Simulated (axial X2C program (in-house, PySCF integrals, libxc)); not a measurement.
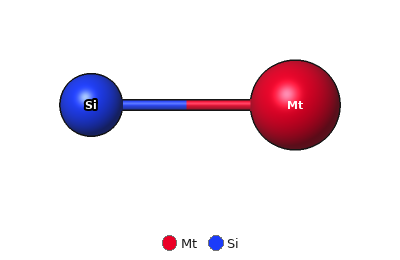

The molecule at the reference distance of 2.149 Å.

## Relativistic diatomic calculation for MtSi

- system: MtSi, single determinant with M_S = 1/2 and |Λ| = 2.
- method: LDA, spin-free X2C-1e, Mt dyall-cv3z, Si dyall-v3z (cores contracted) (axial X2C program (in-house, PySCF integrals, libxc))

### The input
```
{"zs": [109, 14], "q": 0, "bas": ["dyall-cv3z", "dyall-v3z"], "levels": ["PBE0", "HF", "LDA"], "cc": true, "r0": 2.45, "thr": -2.0, "nmax": 90, "npts": 10, "nst": 2, "ntry": 6}
```

The line is the task of a batch: nuclear charges, charge, bases, the levels to run, a first guess of the distance and further settings. This report covers LDA without spin-orbit coupling. The log is that of the reference distance 2.149 Å.

Hardware: 1 CPU thread, shared host.

Launched within a batch (the task file carries these settings):
```bash
python <driver script> task.json out
```

### The program's output
```
spin-free X2C-1e  LDA
basis functions 267  fitting functions 1240  grid points 5079
iter        total energy     max residual
   1     -43952.700691201     2.88e+00
   2     -43952.731757936     3.37e-02
   3     -43952.725243948     1.66e-02
   4     -43952.711773067     3.29e-02
   5     -43952.728590716     1.66e-02
   6     -43952.732955961     1.77e-03
   7     -43952.733013256     1.06e-03
   8     -43952.733034438     5.91e-05
   9     -43952.733034548     2.87e-05
  10     -43952.733034581     6.24e-06
  11     -43952.733034583     3.19e-06
  12     -43952.733034583     2.58e-07
converged
one-electron -59993.62420476  Coulomb 16339.37410388  exact exchange 0.00000000  xc functional -674.25046458  nuclear repulsion 375.76753088
```

### The points of the curve

| R (Å) | E (hartree) | dipole (D; origin at the first atom, positive when the second is positive) | highest filled (eV) | lowest empty (eV) |
| --- | --- | --- | --- | --- |
| 2.020 | −43952.724487 | 0.33 | −5.02 | −5.02 |
| 2.084 | −43952.731682 | 0.47 | −4.96 | −4.96 |
| 2.149 | −43952.733035 | 0.62 | −4.90 | −4.90 |
| 2.224 | −43952.729159 | 0.81 | −4.84 | −4.84 |
| 2.299 | −43952.721075 | 1.01 | −4.79 | −4.79 |

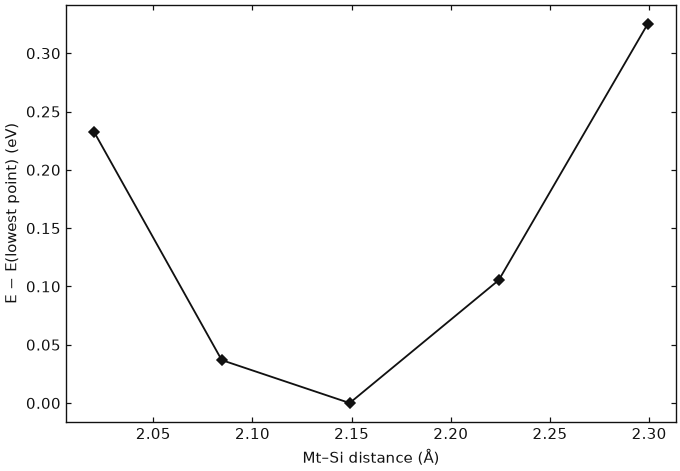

Energy at 5 bond lengths, for one set of occupations held fixed; the line joins the points. A polynomial of degree 3 through 5 points gives rₑ = 2.134 Å, ωₑ = 571.7 cm⁻¹ and Bₑ = 0.1456 cm⁻¹. The minimum lies 6.41 eV below Mt + Si, each computed as one determinant at the same level.

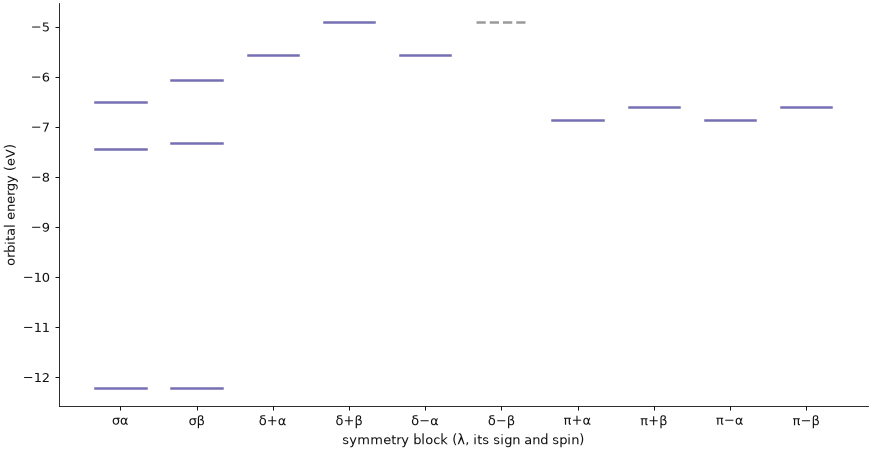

Orbital energies near the frontier at 2.15 Å, filled (solid) and empty (dashed); a label such as π−α means λ = −1 and α spin. The highest filled orbital (δ+β; 98 % Mt d) lies at −4.90 eV, the lowest empty one (δ−β; 98 % Mt d) at −4.90 eV.

### Key numbers

| quantity | value |
| --- | --- |
| outcome | converged |
| bond length rₑ | 2.134 Å |
| ωₑ | 571.7 cm⁻¹ |
| energy at the minimum | −43952.73316 hartree |
| depth below the fragments | 6.41 eV |
| largest ⟨S²⟩ along the curve | 0.76 |
| wall time | 1.9 s |

### Remarks

Caveats: 5 of the 10 points asked for were kept; the highest filled and lowest empty levels coincide, as for a half-filled degenerate pair.
